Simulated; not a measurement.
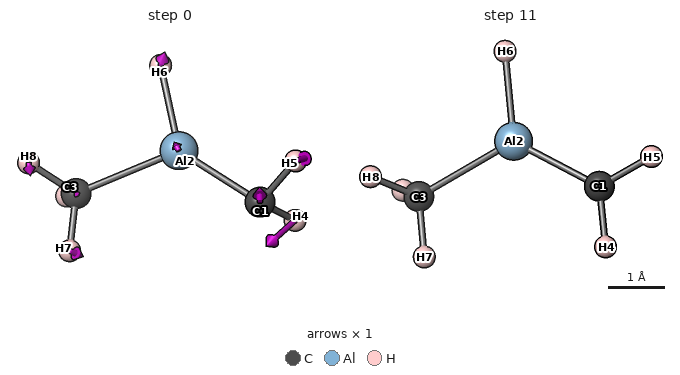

The structure of C$_{2}$H$_{6}$Al (charge −1) before (left) and after (right) a relaxation, at one scale. The purple arrows give the displacements, at their true length.

The picture is a ball-and-stick view, seen at a tilt.

The run was meant to prepare an end point of a later path (inversion) calculation, from a guessed geometry; whether the relaxed structure still is that end point isn't judged here.

These are results of an electronic-structure code, RKS revPBE-D4/def2-SVP, not measurements.

The input:
```yaml
crystal:
  periodic: [false, false, false]
  atoms:
    - { symbol: C, position_ang: [-1.03905, 0.70504, -1.6371] }
    - { symbol: Al, position_ang: [0.04155, 0.61286, -0.08113] }
    - { symbol: C, position_ang: [0.70324, -1.09673, 0.88231] }
    - { symbol: H, position_ang: [-2.09221, 0.80406, -1.26767] }
    - { symbol: H, position_ang: [-0.84076, 1.6832, -2.14137] }
    - { symbol: H, position_ang: [0.75041, 1.67564, 0.99349] }
    - { symbol: H, position_ang: [0.45526, -2.00845, 0.31728] }
    - { symbol: H, position_ang: [1.78734, -1.14415, 1.06448] }
    - { symbol: H, position_ang: [0.23422, -1.23146, 1.86971] }
total_charge: -1
basis:
  gaussian: { orbitals: def2-SVP }
hamiltonian:
  xc: revpbe
  dispersion: d4
relax:
  f_tol: 0.015
  max_steps: 40
```

Command:
```bash
dft run input.yaml --threads 1 --pin off --max-ram 2048MiB --backend cpu --events-out ev --progress --plain --runs-dir out
```

> Summarise the run.

H4 moves most after the best rigid fit: 1.07 Å. Largest moves by element: H 1.07 Å, C 0.37 Å, Al 0.21 Å. Among the contacts that change: C1–Al2 1.897 → 1.854 Å, Al2–C3 2.071 → 2.035 Å, Al2–H6 1.669 → 1.651 Å, C3–H8 1.100 → 1.116 Å. Bond angles that change, for instance: Al2–C1–H4 105.6° → 124.4°, C3–Al2–H6 95.2° → 111.8°, Al2–C1–H5 108.1° → 124.6°. After 11 geometry steps the energy has fallen by 88.1 kJ/mol. Largest force component: 0.73 eV/Å at the start, 0.0087 eV/Å at the end.

Limits of the set-up: the basis has no diffuse functions, which an anion needs.

Time and hardware: the revPBE-D4/def2-SVP relaxation behind this (9 atoms in its input) took 26 s of wall time on one thread of Arm Neoverse V1, with a peak memory of 0.13 GiB. The host was shared with other jobs. The program was a development build.
